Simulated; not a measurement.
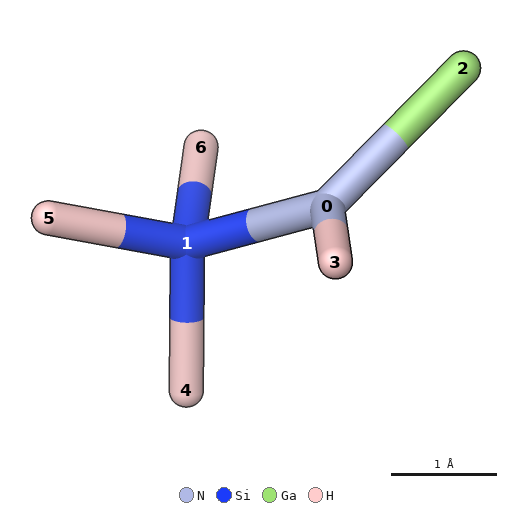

The picture shows the input geometry. Atoms are numbered from 0, in the order of the input.

Input file:

```yaml
crystal:
  periodic: [false, false, false]
  atoms:
    - {symbol: N, position_ang: [-0.450030, -0.783567, -0.450423]}
    - {symbol: Si, position_ang: [0.183203, 0.653387, 0.247969]}
    - {symbol: Ga, position_ang: [0.409156, -2.469162, -0.347547]}
    - {symbol: H, position_ang: [-1.333115, -0.706106, -0.940731]}
    - {symbol: H, position_ang: [0.477925, 1.727519, -0.743489]}
    - {symbol: H, position_ang: [-0.694352, 1.254247, 1.293185]}
    - {symbol: H, position_ang: [1.468514, 0.255683, 0.895335]}
basis:
  gaussian: {orbitals: "6-31G*"}
hamiltonian: {xc: {name: PBE}}
correlation: {method: rpa}
md: {timestep: 0.5 fs, n_steps: 20, ensemble: nvt_langevin, temperature: 700, initial_velocities: maxwell_boltzmann, friction: 0.01, seed: 136}
```

Command:

```sh
dft run in.yaml --threads 2 --pin off --events-out ev --progress --plain --max-ram 4352MiB
```

Output:

```
Error: forces are implemented only for Hartree–Fock and Kohn–Sham states of molecules, for MP2, coupled cluster and FCI on these and for active spaces without a correction or with SC-NEVPT2: ask for no forces
```

The input was rejected before any iteration.

Time and hardware: the calculation behind this (7 atoms in its input) lasted 0.05 s of wall time on 2 threads of Arm Neoverse V1. The host was shared with other jobs. The program was a development build.
